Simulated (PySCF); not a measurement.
**C₅H₇Cl: a tour of settings**

Which settings matter for C₅H₇Cl (`C=C[C@@H]1C[C@H]1Cl`)?

Computed with PySCF 2.14.0, with density-fitted response routines of our own, on a single molecule in the gas phase. Atoms are numbered from 0 throughout.

**1. The starting structure**

13 atoms, charge 0, multiplicity 1; geometry from: GFN2-xTB.

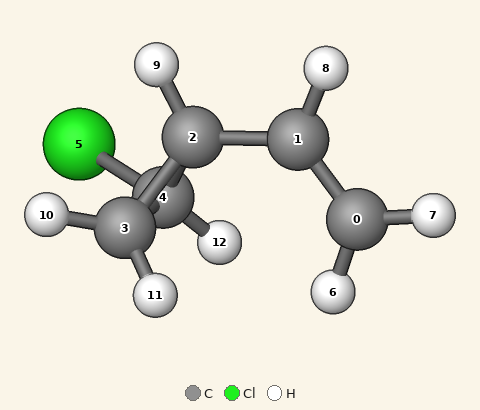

The starting geometry (carbon grey, chlorine green, hydrogen white), atoms numbered; sticks join atoms by distance.

**2. Nuclear shieldings: PBE0/pcSseg-1**

The job: settings as JSON, then the geometry in Å.

```
{"job": {"kind": "nmr", "xc": "PBE0", "basis": "pcSseg-1"}, "charge": 0, "multiplicity": 1}
C      1.813655    -0.234142    -0.633752
C      1.235315     0.241879     0.457272
C     -0.217230     0.264066     0.719313
C     -1.129873    -0.817499     0.187762
C     -1.181975     0.546628    -0.402963
Cl    -2.580062     1.560462    -0.085024
H      1.252592    -0.662629    -1.447292
H      2.882034    -0.215104    -0.757445
H      1.845169     0.661925     1.245805
H     -0.488222     0.674443     1.683466
H     -1.950770    -1.132398     0.812989
H     -0.694173    -1.609001    -0.402880
H     -0.790849     0.721857    -1.394977
```

With the program's defaults for keys left out, this is: GIAO PBE0/pcSseg-1 NMR shielding, non-relativistic, gas phase.

Run with:

```sh
> OMP_NUM_THREADS=1 python probes_run.py task.json out
```

The driver reads the jobs from task.json and runs them one after another.

The program printed:

```text
coarse grid: 11400 points
cycle   1  E = -654.3858696783  dE =  8.320e-01  |g| = 3.413e-01  |ddm| = 3.246e+00
cycle   2  E = -654.3864869018  dE = -6.172e-04  |g| = 3.575e-01  |ddm| = 6.354e-01
cycle   3  E = -654.4178387091  dE = -3.135e-02  |g| = 4.879e-02  |ddm| = 3.313e-01
cycle   4  E = -654.4183000077  dE = -4.613e-04  |g| = 2.555e-02  |ddm| = 6.810e-02
cycle   5  E = -654.4184522542  dE = -1.522e-04  |g| = 6.742e-03  |ddm| = 2.746e-02
cycle   6  E = -654.4184629110  dE = -1.066e-05  |g| = 2.150e-03  |ddm| = 8.818e-03
cycle   7  E = -654.4184638830  dE = -9.721e-07  |g| = 7.809e-04  |ddm| = 2.256e-03
final grid: 105392 points
cycle   8  E = -654.4541670710  dE = -3.837e-05  |g| = 7.760e-03  |ddm| = 3.069e-02
cycle   9  E = -654.4541617322  dE =  5.339e-06  |g| = 8.930e-03  |ddm| = 1.506e-02
cycle  10  E = -654.4541818993  dE = -2.017e-05  |g| = 1.144e-03  |ddm| = 9.030e-03
cycle  11  E = -654.4541821685  dE = -2.693e-07  |g| = 2.721e-04  |ddm| = 1.446e-03
cycle  12  E = -654.4541821857  dE = -1.717e-08  |g| = 7.464e-05  |ddm| = 2.716e-04
cycle  13  E = -654.4541821869  dE = -1.217e-09  |g| = 2.996e-05  |ddm| = 9.236e-05
cycle  14  E = -654.4541821871  dE = -2.102e-10  |g| = 8.261e-06  |ddm| = 2.781e-05
converged SCF energy = -654.4541821871

GIAO shielding tensors (ppm)
atom      isotropic    diamagn.    paramagn.     s11        s22        s33       span
  0 C       71.329     256.428    -185.098    -43.636     82.177    175.447    219.082
  1 C       38.684     251.617    -212.933    -82.351     37.933    160.471    242.822
  2 C      161.374     250.483     -89.109    119.009    155.316    209.799     90.790
  3 C      160.516     250.963     -90.448    136.295    150.186    195.065     58.769
  4 C      141.064     248.740    -107.676    103.175    124.142    195.875     92.699
  5 Cl     800.837    1145.752    -344.916    606.463    705.203   1090.844    484.381
  6 H       26.955      32.814      -5.858     22.811     25.393     32.662      9.851
  7 H       26.541      28.904      -2.363     24.130     25.304     30.187      6.057
  8 H       24.804      30.206      -5.401     22.944     23.908     27.561      4.616
  9 H       30.227      31.352      -1.125     23.560     29.675     37.447     13.887
 10 H       30.439      30.427       0.012     25.145     27.827     38.345     13.201
 11 H       30.664      31.416      -0.753     25.521     28.095     38.374     12.853
 12 H       28.831      30.533      -1.702     21.352     28.738     36.401     15.049
```

Wall time 14 s (1 thread of Intel Xeon Platinum 8375C at 2.90GHz, shared host); peak memory 0.7 GiB.

The references, computed at this level on geometries of the same kind, shield at (ppm): 1H TMS 31.72, 13C TMS 186.9, 35Cl HCl 950. Their shielding less the atom's gives the shift. The references are single molecules in the gas phase.

```tsv
atoms	environment	σ (ppm)	δ (ppm)	δ scaled to CDCl3
C1	alkene CH	38.7	148.2	142.8
C0	terminal =CH2 carbon	71.3	115.6	110.9
C4	three-membered-ring carbon bearing a halogen	141.1	45.9	42.8
C3	three-membered-ring carbon	160.5	26.4	23.9
C2	three-membered-ring carbon	161.4	25.6	23.0
H8	hydrogen on an alkene CH	24.80	6.91	6.62
H7	hydrogen on a terminal =CH2 carbon	26.54	5.18	4.99
H6	hydrogen on a terminal =CH2 carbon	26.96	4.76	4.59
H12	hydrogen on a three-membered-ring carbon bearing a halogen	28.83	2.89	2.83
H9	hydrogen on a three-membered-ring carbon	30.23	1.49	1.51
H10	hydrogen on a three-membered-ring carbon	30.44	1.28	1.31
H11	hydrogen on a three-membered-ring carbon	30.66	1.05	1.10
Cl5	chlorine bonded to C	801	149	–
```

The scaled column applies a straight-line fit of computed shieldings to shifts measured in CDCl3, with any fitted terms for Cl, Br or S neighbours (root-mean-square error 0.16 ppm for H, 1.9 ppm for C).

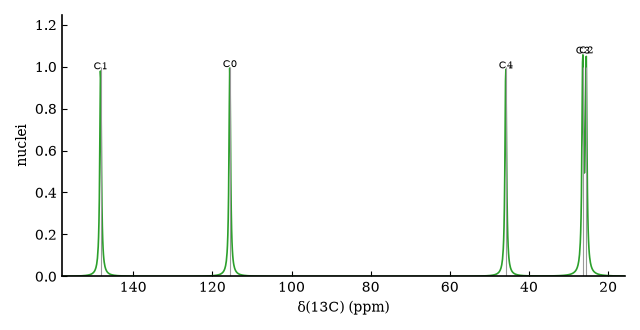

13C lines at the computed shifts, without couplings. Lines are broadened to a width of 0.49 ppm (Lorentzian).

The run also stored atomic charges by several schemes (e):

```tsv
atoms	Mulliken	IAO	Hirshfeld	ESP fit
C0	-0.19	-0.33	-0.11	-0.51
C1	-0.14	-0.13	-0.04	-0.05
C2	-0.21	-0.14	-0.04	-0.07
C3	-0.10	-0.28	-0.09	-0.32
C4	-0.19	-0.12	-0.01	-0.18
Cl5	-0.10	-0.08	-0.06	-0.11
```

ESP fit charges:

C0 -0.51; C1 -0.05; C2 -0.07; C3 -0.32; C4 -0.18; Cl5 -0.11; H6 0.21; H7 0.20; H8 0.13; H9 0.15; H10 0.17; H11 0.17; H12 0.21

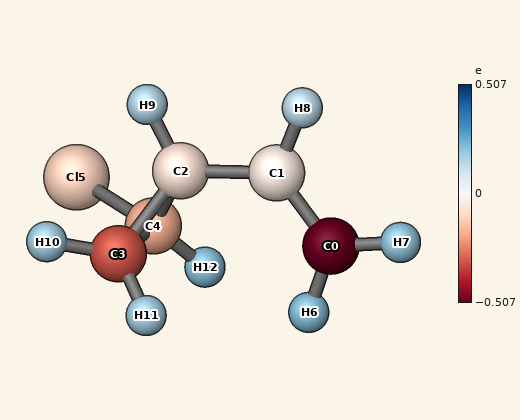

ESP fit charges, as colours on the atoms.

Mayer bond orders: C0–C1 1.97, C1–C2 1.06, C2–C3 0.92, C3–C4 0.94, C4–Cl5 1.01, C4–C2 0.88.

Ring of atoms C2, C3, C4: NICS(0) -42.2, NICS(1) -7.9, NICS(1)zz -21.5 ppm (means of both faces). The ring holds saturated atoms, so no π current runs round it: these values come from its σ bonds, any local π bonds and neighbouring rings, and say nothing of aromaticity.

The two faces differ (NICS(1)zz -24.1 and -19.0 ppm, in the same order).

In rings of three or four atoms NICS is ruled by the nearby σ bonds, so it says little on aromaticity.

**3. Excited states and response: PBE0/def2-SVPD**

Same as in step 2 but for these lines:

```diff
@@ -1,2 +1,2 @@
-{"job": {"kind": "nmr", "xc": "PBE0", "basis": "pcSseg-1"}, "charge": 0, "multiplicity": 1}
+{"job": {"kind": "uv", "xc": "PBE0", "basis": "def2-SVPD", "nstates": 6, "ntriplets": 2}, "charge": 0, "multiplicity": 1}
 C      1.813655    -0.234142    -0.633752
```

With the program's defaults for keys left out, this is: TDDFT PBE0/def2-SVPD, vertical, gas phase, core orbitals frozen in the response.

The program printed:

```text
coarse grid: 11400 points
cycle   1  E = -654.1270885573  dE =  7.751e-01  |g| = 3.232e-01  |ddm| = 5.980e+00
cycle   2  E = -654.1268952104  dE =  1.933e-04  |g| = 3.414e-01  |ddm| = 1.427e+00
cycle   3  E = -654.1568671416  dE = -2.997e-02  |g| = 4.646e-02  |ddm| = 7.814e-01
cycle   4  E = -654.1572997565  dE = -4.326e-04  |g| = 2.439e-02  |ddm| = 1.558e-01
cycle   5  E = -654.1574451291  dE = -1.454e-04  |g| = 6.655e-03  |ddm| = 6.482e-02
cycle   6  E = -654.1574563416  dE = -1.121e-05  |g| = 1.716e-03  |ddm| = 1.723e-02
cycle   7  E = -654.1574570087  dE = -6.671e-07  |g| = 6.449e-04  |ddm| = 4.580e-03
final grid: 105392 points
cycle   8  E = -654.2327683517  dE = -3.661e-05  |g| = 7.075e-03  |ddm| = 1.656e-01
cycle   9  E = -654.2327633323  dE =  5.019e-06  |g| = 8.385e-03  |ddm| = 3.133e-02
cycle  10  E = -654.2327818430  dE = -1.851e-05  |g| = 9.880e-04  |ddm| = 1.689e-02
cycle  11  E = -654.2327820915  dE = -2.485e-07  |g| = 2.123e-04  |ddm| = 2.680e-03
cycle  12  E = -654.2327821013  dE = -9.834e-09  |g| = 8.411e-05  |ddm| = 6.535e-04
cycle  13  E = -654.2327821031  dE = -1.731e-09  |g| = 3.059e-05  |ddm| = 2.181e-04
cycle  14  E = -654.2327821033  dE = -2.217e-10  |g| = 7.871e-06  |ddm| = 6.734e-05
converged SCF energy = -654.2327821033

Static polarisability (au): isotropic 72.306, principal 61.124 63.745 92.050

Singlet excitations
state   eV       nm        f      main configurations
  1   6.3488    195.3   0.25606   H->L 0.80
  2   6.5386    189.6   0.02060   H->L+1 0.85
  3   6.7722    183.1   0.05746   H-1->L 0.80
  4   6.9865    177.5   0.03536   H->L+2 0.97
  5   7.1481    173.5   0.01382   H-1->L+1 0.70, H->L+3 0.15
  6   7.2929    170.0   0.00651   H->L+3 0.71, H-1->L+1 0.12

Triplet excitations (Tamm-Dancoff, eV): 4.1061 6.0227
```

Wall time 18 s (1 thread of Intel Xeon Platinum 8375C at 2.90GHz, shared host); peak memory 0.75 GiB.

The orbitals next to the gap, with their largest atomic shares:

```tsv
orbital	eV	atoms
HOMO−3	-9.91	Cl5 23 %, C3 16 %, C2 14 %
HOMO−2	-8.75	Cl5 64 %, C4 9 %, C1 8 %
HOMO−1	-8.08	Cl5 47 %, C3 18 %, C4 14 %
HOMO	-7.24	C0 28 %, C1 21 %, Cl5 13 %
LUMO	-0.22	C1 32 %, C0 31 %, C2 7 %
LUMO+1	0.56	Cl5 43 %, C4 17 %, C3 7 %
LUMO+2	0.90	C0 19 %, H6 14 %, H11 13 %
```

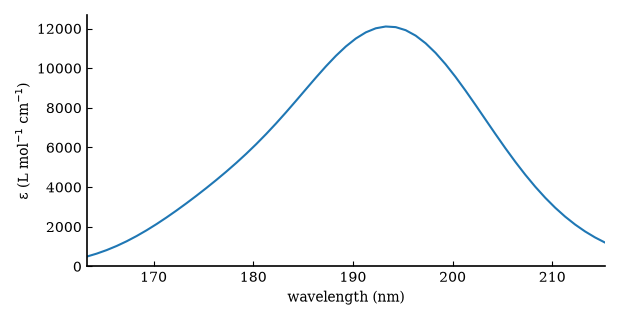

Absorption spectrum: each of the 6 states is a Gaussian band of 0.4 eV half-width at 1/e. Beyond the last state computed it falls off for lack of states.

Ground-state properties from the same run:

```tsv
property	computed
dipole moment (D)	1.75
polarisability (Å³)	10.71
HOMO–LUMO gap (eV)	7.02
−ε(HOMO) (eV)	7.24
```

**4. NMR shieldings: HCTH407/SBKJC-VDZ**

Same as in step 3 but for these lines:

```diff
@@ -1,4 +1,4 @@
-{"job": {"kind": "uv", "xc": "PBE0", "basis": "def2-SVPD", "nstates": 6, "ntriplets": 2}, "charge": 0, "multiplicity": 1}
+{"job": {"kind": "nmr", "xc": "HCTH407", "basis": "SBKJC-VDZ", "pop": true, "gauge": [0, 0, 50], "scf": {"max_cycle": 84}}, "charge": 0, "multiplicity": 1}
 C      1.813655    -0.234142    -0.633752
-C      1.235315     0.241879     0.457272
+C      1.061813     0.384685     0.784579
 C     -0.217230     0.264066     0.719313
```

Level: common gauge origin HCTH407/SBKJC-VDZ NMR shielding, non-relativistic, gas phase.

The program printed:

```text
final grid: 105392 points
cycle   1  E = -47.0618164883  dE = -2.206e+00  |g| = 1.131e+00  |ddm| = 6.120e+00
cycle   2  E = -46.3739994375  dE =  6.878e-01  |g| = 1.649e+00  |ddm| = 7.786e+00
cycle   3  E = -47.1750715913  dE = -8.011e-01  |g| = 9.546e-01  |ddm| = 7.118e+00
cycle   4  E = -47.4855799619  dE = -3.105e-01  |g| = 2.648e-01  |ddm| = 1.894e+00
cycle   5  E = -47.4968080692  dE = -1.123e-02  |g| = 2.096e-01  |ddm| = 8.632e-01
cycle   6  E = -47.5111297988  dE = -1.432e-02  |g| = 3.026e-02  |ddm| = 3.821e-01
cycle   7  E = -47.5114470483  dE = -3.172e-04  |g| = 8.990e-03  |ddm| = 6.813e-02
cycle   8  E = -47.5114667680  dE = -1.972e-05  |g| = 3.789e-03  |ddm| = 1.610e-02
cycle   9  E = -47.5114708165  dE = -4.049e-06  |g| = 1.742e-03  |ddm| = 8.301e-03
cycle  10  E = -47.5114716164  dE = -7.999e-07  |g| = 7.163e-04  |ddm| = 3.274e-03
cycle  11  E = -47.5114718121  dE = -1.957e-07  |g| = 6.539e-05  |ddm| = 1.662e-03
cycle  12  E = -47.5114718134  dE = -1.270e-09  |g| = 2.377e-05  |ddm| = 2.497e-04
cycle  13  E = -47.5114718136  dE = -1.875e-10  |g| = 6.295e-06  |ddm| = 6.190e-05
converged SCF energy = -47.5114718136

GIAO shielding tensors (ppm)
atom      isotropic    diamagn.    paramagn.     s11        s22        s33       span
  0 C          nan         nan         nan        nan        nan        nan        nan
  1 C          nan         nan         nan        nan        nan        nan        nan
  2 C          nan         nan         nan        nan        nan        nan        nan
  3 C          nan         nan         nan        nan        nan        nan        nan
  4 C          nan         nan         nan        nan        nan        nan        nan
  5 Cl         nan         nan         nan        nan        nan        nan        nan
  6 H    -1168.228   -1974.120     805.892  -2103.550  -1617.804    216.671   2320.221
  7 H     -292.171    -543.032     250.861  -1515.832   -424.028   1063.347   2579.180
  8 H     1032.674    1620.318    -587.645   -559.958   1267.603   2390.376   2950.334
  9 H     1515.213    2830.129   -1314.915     27.025   1972.431   2546.184   2519.160
 10 H      775.133    1410.478    -635.345   -486.965   1072.626   1739.739   2226.705
 11 H     -623.296   -1130.142     506.846  -1581.352   -957.111    668.573   2249.925
 12 H    -1407.108   -2634.205    1227.097  -2464.880  -1882.280    125.836   2590.716
```

It took 5.3 s on 1 thread of Intel Xeon Platinum 8375C at 2.90GHz, shared host.

The run ended normally, but its values are not to be used for the molecule: one atom of the first bond was moved so that the bond is 1.3 times as long; the shieldings of some atoms came out as not-a-number; a common gauge origin replaces GIAOs, so the shieldings depend on where the origin lies; the basis SBKJC-VDZ leaves the core to a potential or lacks core functions, which properties at the nuclei need.

(Continued in part 2 of 2.)
